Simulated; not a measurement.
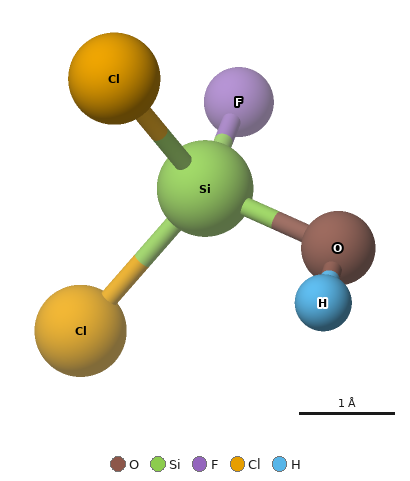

**Figure 1.** The structure (ball-and-stick view, seen at a tilt). Bond lengths as drawn: Cl–Si 2.08 Å, F–Si 1.59 Å, H–O 0.98 Å and O–Si 1.64 Å.

# Frequency calculation, with input and output: SiHCl2OF

The run: frequency calculation of SiHCl2OF, SMILES O[Si](F)(Cl)Cl. Method and program: HF/STO-3G, RHF.

The geometry was optimised with HF/STO-3G.

### Input file
```yaml
crystal:
  periodic: [false, false, false]
  atoms:
    - {symbol: O, position_ang: [-0.296185, 0.041120, 1.341776]}
    - {symbol: Si, position_ang: [0.294393, -0.115637, -0.180954]}
    - {symbol: F, position_ang: [1.766848, -0.703463, -0.071709]}
    - {symbol: Cl, position_ang: [-0.874248, -1.405430, -1.314986]}
    - {symbol: Cl, position_ang: [0.360159, 1.716678, -1.157500]}
    - {symbol: H, position_ang: [-1.208868, 0.402632, 1.337273]}
basis:
  gaussian:
    orbitals: STO-3G
hamiltonian:
  xc: hf
phonons:
  temperatures:
    t_min: 298.15
    t_max: 298.15
    t_step: 1
```

Run on 1 thread of Arm Neoverse V2, 24 GiB of memory available, shared host.

Launch command:
```bash
dft run job.yaml --threads 1 --pin off --max-ram 3480MiB --events-out events.jsonl --progress --plain --runs-dir runs
```

### Log
```
Functional definition: HF
  name "HF"
  exchange = exact_x
  correlation = 0
503 factors; integrals over basis functions are off by at most 8.2e-6 eV
mean field evaluation 1: about -37204.3205 eV, gradient 3.1e1 eV
mean field evaluation 2: about -37204.3726 eV, gradient 3.1e1 eV
mean field evaluation 4: about -37208.3429 eV, gradient 1.4e0 eV
mean field evaluation 8: about -37208.3544 eV, gradient 2.0e-2 eV
mean field -37208.35439216 eV, -1367.3818031833 hartree, gradient 3.4e-5 eV, S^2 0.000000; 0 other end points of the search recorded, 0 dependent functions left out
the calculation of the forces begins
reference -37208.35439216 eV, -1367.3818031833 hartree; 33, 33 occupied and 5, 5 virtual orbitals, 503 factors
these checks for a lower state are left out or cut short: stability, starts, cluster_reference, orbital_swaps, neighbouring_geometries, increment
503 factors; integrals over basis functions are off by at most 8.2e-6 eV
mean field evaluation 16: about -37208.3542 eV, gradient 8.1e-7 eV
mean field -37208.35418233 eV, -1367.3817954723 hartree, gradient 9.2e-7 eV, S^2 0.000000; 0 other end points of the search recorded, 0 dependent functions left out
[... from here on the field's lines of each further geometry are left out, up to the last ...]
the calculation of the forces begins
reference -37208.35437554 eV, -1367.3818025726 hartree; 33, 33 occupied and 5, 5 virtual orbitals, 503 factors
these checks for a lower state are left out or cut short: stability, starts, cluster_reference, orbital_swaps, neighbouring_geometries, increment
503 factors; integrals over basis functions are off by at most 8.2e-6 eV
mean field evaluation 256: about -37208.2685 eV, gradient 1.8e-1 eV
mean field -37208.35437644 eV, -1367.3818026059 hartree, gradient 9.2e-7 eV, S^2 0.000000; 0 other end points of the search recorded, 0 dependent functions left out
the calculation of the forces begins
reference -37208.35437644 eV, -1367.3818026059 hartree; 33, 33 occupied and 5, 5 virtual orbitals, 503 factors
Total energy: -37208.35439216 eV, -1367.3818031833 hartree
Atom 0 at    -0.296185     0.041120     1.341776 Å, force    -0.001194     0.000440     0.000768 eV/Å
Atom 1 at     0.294393    -0.115637    -0.180954 Å, force     0.000205    -0.000223    -0.000151 eV/Å
Atom 2 at     1.766848    -0.703463    -0.071709 Å, force    -0.000591     0.000550    -0.000012 eV/Å
Atom 3 at    -0.874248    -1.405430    -1.314986 Å, force    -0.000026     0.000107    -0.000227 eV/Å
Atom 4 at     0.360159     1.716678    -1.157500 Å, force     0.000215    -0.000274    -0.000199 eV/Å
Atom 5 at    -1.208868     0.402632     1.337273 Å, force     0.001390    -0.000600    -0.000179 eV/Å
Dipole moment:    -0.099225     0.019328     0.397765 e Å
Vibrations: 179.99 183.70 277.12 280.80 312.79 315.20 549.70 710.22 948.62 1019.32 1274.84 4307.79 cm⁻¹, zero-point energy 0.642244 eV
```

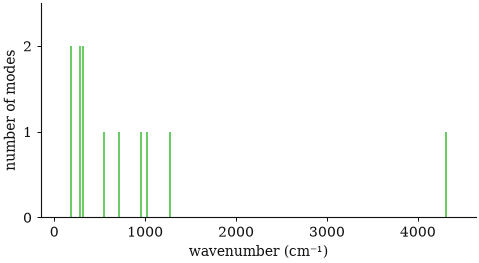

**Figure 2.** Harmonic vibrational wavenumbers from the force constants; neighbouring modes closer than 19 cm⁻¹ are counted in one stick. 12 modes from 180 to 4308 cm⁻¹, none imaginary.

### Key numbers

| quantity | value |
| --- | --- |
| outcome | converged |
| total energy | −1367.381803 hartree |
| basis functions | 38 |
| largest force | 0.002 eV/Å |
| zero-point energy | 0.023602 hartree |
| dipole moment | 1.97 D |
| wavenumbers, lowest and highest | 180 and 4308 cm⁻¹ |
| wall time | 17 s |
| peak memory | 0.089 GiB |
